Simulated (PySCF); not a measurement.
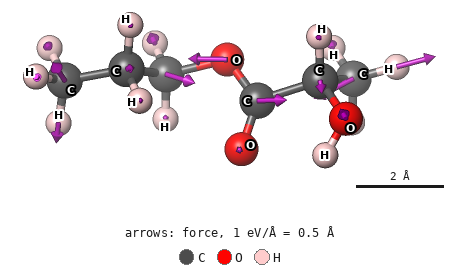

Starting geometry of C$_{6}$H$_{12}$O$_{3}$ with the computed forces as purple arrows. Style: ball-and-stick. Shown from a free direction.

The start comes from GFN2-xTB. Its atoms were then displaced at random by about 0.01 Å.

The calculation used PBE0-D3(BJ)/def2-SVP geometry optimisation, gas phase in PySCF. 

> Is this structure relaxed? If not, where do the atoms go?

It isn't relaxed: the largest force vector, on a C atom, is 2.13 eV/Å. The final displacements have little in common with the starting forces (cosine between the two patterns 0.08). Over 10 geometry steps the energy falls by 4.63 kcal/mol. The largest moves after the best rigid fit, 0.36 Å, are those of O and H atoms. By element the largest moves are O 0.36 Å, H 0.36 Å, C 0.19 Å. Among the contacts that change: C–O 1.483 → 1.430 Å, C–H 1.050 → 1.099 Å, C–H 1.074 → 1.100 Å, C–O 1.415 → 1.391 Å. Among the angles between lasting bonds that change: C–C–H 109.1° → 105.7°, C–C–C 108.4° → 111.7°, O–C–H 107.8° → 110.7°. Among other motions, groups turn about C–O by about 30°.

The PBE0-D3(BJ)/def2-SVP geometry optimisation behind this (21 atoms in its input) took 4.9 min (wall time) on one thread of Arm Neoverse N1, with a peak memory of 0.87 GiB. The host was shared, so the time is rough.
